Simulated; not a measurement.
```yaml
atoms:
  - { symbol: C, position_ang: [-0.0689, -1.4210, 1.5662] }
  - { symbol: F, position_ang: [-2.4195, -3.2720, 1.0228] }
  - { symbol: S, position_ang: [0.0362, -1.5309, -0.2586] }
  - { symbol: Sn, position_ang: [-1.8235, -3.0116, -0.8446] }
  - { symbol: H, position_ang: [-0.2070, -0.3666, 1.8440] }
  - { symbol: H, position_ang: [-0.9086, -2.0230, 1.9409] }
  - { symbol: H, position_ang: [0.8765, -1.7857, 1.9919] }
```

Geometry: r2SCAN-D4/def2-SVP; core potentials replace the inner electrons of Sn.

The calculation used isolated molecule in a Gaussian basis; Kohn-Sham density functional theory, functional PBE0.

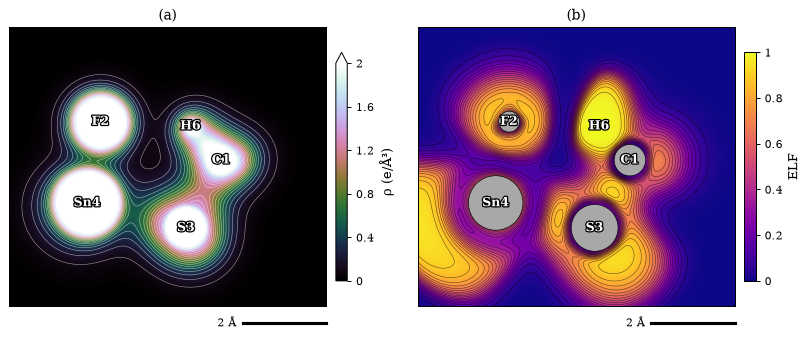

CH₃FSSn. (a) electron density; (b) electron localisation function on the plane of atoms C1, S3 and Sn4. Grey discs cover the atomic cores in the ELF map.

What do the fields say about this system?

Atoms in the plane: C, F, S, Sn and H.
C–S (1.83 Å): ρ at the midpoint is about 1.2 e/Å³; the ELF peaks at about 0.90 between the atoms; a shared electron pair.
Sn–F (1.98 Å): the density is about 0.72 e/Å³ at the midpoint; the ELF peaks at about 0.80 in the valence shell of F, 0.5 Å from its nucleus, and drops to about 0.15 between the two atoms.
Sn–S (2.45 Å): ρ is about 0.55 e/Å³ halfway; the ELF peaks at about 0.85 in the valence shell of S, 0.9 Å from its nucleus, and drops to about 0.20 between the two atoms.
C–H (1.10 Å): ρ is about 2 e/Å³ halfway; the ELF climbs to about 1 towards the hydrogen, as it does in any bond to H (a covalent bond by its length).
The ELF also peaks beside S3 and F2, away from the bonds: lone-pair regions.

Time and hardware: the run behind this (7 atoms in its input) took 15 s of wall time on one thread of Intel Xeon Platinum 8259CL (Skylake/Cascade Lake). Launch command: `dft run input.yaml --threads 1 --pin off --max-ram 2610MiB --events-out events.jsonl --progress --plain --runs-dir runs`. The host was shared with other jobs. The program was a development build.
